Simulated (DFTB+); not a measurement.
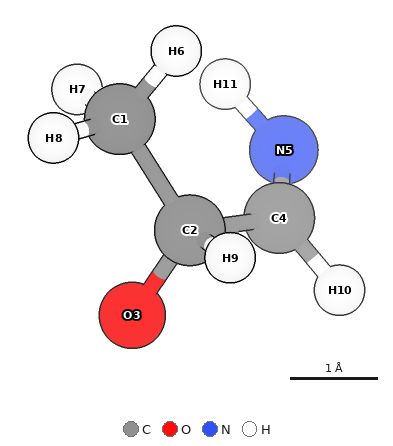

Fig. 1: The input geometry (ball-and-stick view, seen at a tilt; atoms are numbered from 1 in the order of the input). Bond lengths as drawn: C–C 1.49 to 1.55 Å, C–H 1.09 to 1.13 Å, C–N 1.28 Å, C–O 1.34 Å and H–N 1.02 Å.

## Geometry relaxation, with input and output: C3H6NO (charge −1) (part 1 of 3)

C3H6NO, charge −1, computed with DFTB2, R-SCC (DFTB+ 25.1).

The geometry comes from this level: GFN2-xTB.

**The input (dftb_in.hsd)**
```
Geometry = GenFormat {
  11 C
  C O N H
     1  1     -1.032550     -0.348020      0.664840
     2  1      0.475660     -0.004010      0.570870
     3  2      1.315870     -1.051820      0.506900
     4  1      0.907050      0.573940     -0.734760
     5  3      0.425420      0.424240     -1.914120
     6  4     -1.641070      0.554520      0.569480
     7  4     -1.301330     -1.051850     -0.121640
     8  4     -1.239080     -0.819410      1.625150
     9  4      0.693290      0.707810      1.427600
    10  4      1.905320      1.009770     -0.702610
    11  4     -0.508570      0.004830     -1.891700
}
Driver = GeometryOptimisation {
  Optimiser = LBFGS {}
  MaxSteps = 100
  Convergence = {
    GradElem = 0.001
  }
  AppendGeometries = Yes
}
Hamiltonian = DFTB {
  SCC = Yes
  SlaterKosterFiles = Type2FileNames {
    Prefix = "slakos/"
    Separator = ""
    Suffix = ".spl"
    LowerCaseTypeName = Yes
  }
  MaxAngularMomentum = {
    C = "p"
    O = "p"
    N = "p"
    H = "s"
  }
  Charge = -1
}
Analysis = {
  PrintForces = Yes
}
Options = {
  WriteResultsTag = Yes
}
ParserOptions = {
  ParserVersion = 14
}
```

Launch command:
```bash
dftb+ > output.log
```

**What the program printed**
```
|  DFTB+ development version (commit: a23bfb2)

Reading input file 'dftb_in.hsd'
Parser version: 14

--------------------------------------------------------------------------------
Reading SK-files:
./slakos/cc.spl
./slakos/co.spl
./slakos/cn.spl
./slakos/ch.spl
./slakos/oo.spl
./slakos/on.spl
./slakos/oh.spl
./slakos/nn.spl
./slakos/nh.spl
./slakos/hh.spl
Done.

Processed input in HSD format written to 'dftb_pin.hsd'

Starting initialization...
--------------------------------------------------------------------------------
WARNING!
-> Dipole printed for a charged system : origin dependent quantity
OpenMP threads:              1
Chosen random seed:          486136917
Current stacksize:           unlimited
Mode:                        Geometry optimisation relaxation
Self consistent charges:     Yes
SCC-tolerance:                 0.100000E-04
Max. scc iterations:                    100
Shell resolved Hubbard:      No
Spin polarisation:           No
Nr. of up electrons:            15.000000
Nr. of down electrons:          15.000000
Periodic boundaries:         No
Electronic solver:           Relatively robust
Mixer:                       Broyden mixer
Mixing parameter:                  0.200000
Nr. of chrg. vec. in memory:            100
Max. SCC-cycles:                        100
Max. nr. of geometry steps:             100
Electronic temperature:              0.100000E-07 H      0.272114E-06 eV
Initial charges:             Set automatically (system chrg:  -0.100E+01)
Included shells:             C:  s, p
                             O:  s, p
                             N:  s, p
                             H:  s
Extra options:
                             Mulliken analysis
                             Force calculation
Force type                   original

--------------------------------------------------------------------------------

***  Geometry step: 0

 iSCC Total electronic   Diff electronic      SCC error
    1   -0.13322102E+02    0.00000000E+00    0.94200198E+00
    2   -0.13358791E+02   -0.13322102E+02    0.62784110E+00
    3   -0.13382812E+02   -0.36689881E-01    0.18398840E+00
    4   -0.13385990E+02   -0.24020521E-01    0.13737460E+00
    5   -0.13388912E+02   -0.31785575E-02    0.10049861E+00
    6   -0.13389865E+02   -0.29213305E-02    0.60445622E-01
    7   -0.13390469E+02   -0.95363764E-03    0.55851965E-02
    8   -0.13390473E+02   -0.60332270E-03    0.62074181E-03
    9   -0.13390473E+02   -0.44576953E-05    0.34446826E-03
   10   -0.13390473E+02   -0.13328576E-07    0.10136393E-03
   11   -0.13390473E+02   -0.18775451E-07    0.16138956E-04
   12   -0.13390473E+02   -0.16516815E-08    0.13906446E-05

Total Energy:                      -13.0341904771 H         -354.6784 eV
Extrapolated to 0K:                -13.0341904771 H         -354.6784 eV
Total Mermin free energy:          -13.0341904771 H         -354.6784 eV
Force related energy:              -13.0341904771 H         -354.6784 eV

total energy  -1.3034190E+01 H       energy change -1.3034190E+01 H
gradient norm  8.3464210E-02 H/a0    max. gradient  4.5597310E-02 H/a0
step length    0.0000000E+00 a0      max. step      0.0000000E+00 a0

--------------------------------------------------------------------------------

***  Geometry step: 1

 iSCC Total electronic   Diff electronic      SCC error
    1   -0.13364641E+02    0.00000000E+00    0.20801128E-01
    2   -0.13364652E+02    0.25831790E-01    0.14534141E-01
    3   -0.13364659E+02   -0.10591812E-04    0.20265729E-02
    4   -0.13364659E+02   -0.64862427E-05    0.58896142E-03
    5   -0.13364659E+02   -0.38403200E-06    0.14757330E-03
    6   -0.13364659E+02   -0.38051800E-07    0.83040881E-04
    7   -0.13364659E+02   -0.53836047E-09    0.70274646E-05

Total Energy:                      -13.0391215480 H         -354.8125 eV
Extrapolated to 0K:                -13.0391215480 H         -354.8125 eV
Total Mermin free energy:          -13.0391215480 H         -354.8125 eV
Force related energy:              -13.0391215480 H         -354.8125 eV

total energy  -1.3039122E+01 H       energy change -4.9310709E-03 H
gradient norm  4.5517871E-02 H/a0    max. gradient  2.2239408E-02 H/a0
step length    8.3464210E-02 a0      max. step      4.5597310E-02 a0

--------------------------------------------------------------------------------

***  Geometry step: 2

 iSCC Total electronic   Diff electronic      SCC error
    1   -0.13349556E+02    0.00000000E+00    0.61008447E-01
    2   -0.13350122E+02    0.15102711E-01    0.23538753E-01
    3   -0.13350193E+02   -0.56543275E-03    0.75306572E-02
    4   -0.13350197E+02   -0.71654122E-04    0.22297602E-02
    5   -0.13350197E+02   -0.36304509E-05    0.18849451E-02
    6   -0.13350198E+02    0.48962860E-08    0.11693437E-03
    7   -0.13350198E+02   -0.62946876E-06    0.97371799E-04
    8   -0.13350198E+02   -0.55631411E-09    0.71990887E-05

Total Energy:                      -13.0414777200 H         -354.8767 eV
Extrapolated to 0K:                -13.0414777200 H         -354.8767 eV
Total Mermin free energy:          -13.0414777200 H         -354.8767 eV
Force related energy:              -13.0414777200 H         -354.8767 eV

total energy  -1.3041478E+01 H       energy change -2.3561719E-03 H
gradient norm  2.7632407E-02 H/a0    max. gradient  1.4833301E-02 H/a0
step length    1.0397729E-01 a0      max. step      5.4796791E-02 a0

--------------------------------------------------------------------------------

***  Geometry step: 3

 iSCC Total electronic   Diff electronic      SCC error
    1   -0.13343950E+02    0.00000000E+00    0.17476347E-01
    2   -0.13344003E+02    0.62475230E-02    0.76281230E-02
    3   -0.13344008E+02   -0.53100307E-04    0.42579227E-02
    4   -0.13344009E+02   -0.51208003E-05    0.48815302E-03
    5   -0.13344009E+02   -0.66946081E-06    0.20603685E-03
    6   -0.13344009E+02   -0.24425026E-07    0.72030849E-04
    7   -0.13344009E+02   -0.69014323E-08    0.77086617E-05

Total Energy:                      -13.0420468526 H         -354.8922 eV
Extrapolated to 0K:                -13.0420468526 H         -354.8922 eV
Total Mermin free energy:          -13.0420468526 H         -354.8922 eV
Force related energy:              -13.0420468526 H         -354.8922 eV

total energy  -1.3042047E+01 H       energy change -5.6913266E-04 H
gradient norm  1.8338316E-02 H/a0    max. gradient  1.1629178E-02 H/a0
step length    3.6280922E-02 a0      max. step      1.4603461E-02 a0

--------------------------------------------------------------------------------

***  Geometry step: 4

 iSCC Total electronic   Diff electronic      SCC error
    1   -0.13344082E+02    0.00000000E+00    0.18876404E-01
    2   -0.13344108E+02   -0.73050077E-04    0.13062755E-01
    3   -0.13344120E+02   -0.26288983E-04    0.38484967E-02
    4   -0.13344121E+02   -0.11703021E-04    0.10730793E-02
    5   -0.13344121E+02   -0.86595651E-06    0.26271145E-03
    6   -0.13344121E+02   -0.77871750E-07    0.83956076E-04
    7   -0.13344121E+02   -0.11819363E-08    0.16585001E-04
    8   -0.13344121E+02   -0.16025972E-08    0.81504458E-06

Total Energy:                      -13.0425877291 H         -354.9069 eV
Extrapolated to 0K:                -13.0425877291 H         -354.9069 eV
Total Mermin free energy:          -13.0425877291 H         -354.9069 eV
Force related energy:              -13.0425877291 H         -354.9069 eV

total energy  -1.3042588E+01 H       energy change -5.4087647E-04 H
gradient norm  1.6437440E-02 H/a0    max. gradient  8.4875622E-03 H/a0
step length    5.0815360E-02 a0      max. step      2.7221563E-02 a0

--------------------------------------------------------------------------------

***  Geometry step: 5

 iSCC Total electronic   Diff electronic      SCC error
    1   -0.13349398E+02    0.00000000E+00    0.23055521E-01
    2   -0.13349428E+02   -0.52772722E-02    0.15612824E-01
    3   -0.13349447E+02   -0.29636125E-04    0.28702866E-02
    4   -0.13349448E+02   -0.19582679E-04    0.98323520E-03
    5   -0.13349448E+02   -0.55890663E-06    0.28797834E-03
    6   -0.13349448E+02   -0.55816340E-07    0.98576319E-04
    7   -0.13349448E+02   -0.31691929E-08    0.20123042E-04
    8   -0.13349448E+02   -0.58221694E-09    0.10009794E-05

Total Energy:                      -13.0429577845 H         -354.9169 eV
Extrapolated to 0K:                -13.0429577845 H         -354.9169 eV
Total Mermin free energy:          -13.0429577845 H         -354.9169 eV
Force related energy:              -13.0429577845 H         -354.9169 eV

total energy  -1.3042958E+01 H       energy change -3.7005539E-04 H
gradient norm  1.2088940E-02 H/a0    max. gradient  5.6344692E-03 H/a0
step length    5.6565968E-02 a0      max. step      2.9949507E-02 a0

--------------------------------------------------------------------------------

***  Geometry step: 6

 iSCC Total electronic   Diff electronic      SCC error
    1   -0.13353690E+02    0.00000000E+00    0.10931036E-01
    2   -0.13353698E+02   -0.42418071E-02    0.75460984E-02
    3   -0.13353702E+02   -0.78315032E-05    0.16196618E-02
    4   -0.13353702E+02   -0.44491827E-05    0.35069953E-03
    5   -0.13353702E+02   -0.20731491E-06    0.13797410E-03
    6   -0.13353702E+02   -0.17652857E-07    0.51778465E-04
    7   -0.13353702E+02   -0.71876727E-09    0.91330415E-05

Total Energy:                      -13.0431113626 H         -354.9211 eV
Extrapolated to 0K:                -13.0431113626 H         -354.9211 eV
Total Mermin free energy:          -13.0431113626 H         -354.9211 eV
Force related energy:              -13.0431113626 H         -354.9211 eV

total energy  -1.3043111E+01 H       energy change -1.5357806E-04 H
gradient norm  1.0052672E-02 H/a0    max. gradient  4.7295284E-03 H/a0
step length    2.9899898E-02 a0      max. step      1.1632065E-02 a0

--------------------------------------------------------------------------------

***  Geometry step: 7

 iSCC Total electronic   Diff electronic      SCC error
    1   -0.13359286E+02    0.00000000E+00    0.13752622E-01
    2   -0.13359305E+02   -0.55838075E-02    0.96560798E-02
    3   -0.13359312E+02   -0.18474175E-04    0.31577986E-02
    4   -0.13359312E+02   -0.68009158E-05    0.44664784E-03
    5   -0.13359312E+02   -0.71566455E-06    0.18582901E-03
    6   -0.13359312E+02   -0.26393344E-07    0.83514999E-04
    7   -0.13359312E+02   -0.11298056E-08    0.10500826E-04
    8   -0.13359312E+02   -0.60807359E-09    0.73518727E-06

Total Energy:                      -13.0433387953 H         -354.9273 eV
Extrapolated to 0K:                -13.0433387953 H         -354.9273 eV
Total Mermin free energy:          -13.0433387953 H         -354.9273 eV
Force related energy:              -13.0433387953 H         -354.9273 eV

total energy  -1.3043339E+01 H       energy change -2.2743279E-04 H
gradient norm  1.1854816E-02 H/a0    max. gradient  4.6184420E-03 H/a0
step length    4.9604930E-02 a0      max. step      2.2131595E-02 a0

--------------------------------------------------------------------------------

***  Geometry step: 8

 iSCC Total electronic   Diff electronic      SCC error
    1   -0.13363215E+02    0.00000000E+00    0.13413495E-01
    2   -0.13363239E+02   -0.39023415E-02    0.95792850E-02
    3   -0.13363246E+02   -0.24424356E-04    0.40262800E-02
    4   -0.13363247E+02   -0.66908432E-05    0.40078877E-03
    5   -0.13363247E+02   -0.86025613E-06    0.19229311E-03
    6   -0.13363247E+02   -0.19452626E-07    0.10556910E-03
    7   -0.13363247E+02   -0.43255852E-08    0.91681766E-05

Total Energy:                      -13.0435943121 H         -354.9343 eV
Extrapolated to 0K:                -13.0435943121 H         -354.9343 eV
Total Mermin free energy:          -13.0435943121 H         -354.9343 eV
Force related energy:              -13.0435943121 H         -354.9343 eV

total energy  -1.3043594E+01 H       energy change -2.5551672E-04 H
gradient norm  1.3310494E-02 H/a0    max. gradient  6.8499998E-03 H/a0
step length    6.8442971E-02 a0      max. step      3.3095161E-02 a0

--------------------------------------------------------------------------------

***  Geometry step: 9

 iSCC Total electronic   Diff electronic      SCC error
    1   -0.13363147E+02    0.00000000E+00    0.80684089E-02
    2   -0.13363163E+02    0.99144284E-04    0.59412490E-02
    3   -0.13363166E+02   -0.15389405E-04    0.30207160E-02
    4   -0.13363166E+02   -0.31163681E-05    0.23739303E-03
    5   -0.13363166E+02   -0.39025583E-06    0.13923722E-03
    6   -0.13363166E+02   -0.51185438E-08    0.53277617E-04
    7   -0.13363166E+02   -0.31846668E-08    0.52443787E-05
```

Cost: the DFTB+ run behind this (11 atoms in its input) needed 0.18 s of wall time on one thread of Intel Xeon 6975P-C (Granite Rapids). The host was shared with other jobs, which can slow a run.
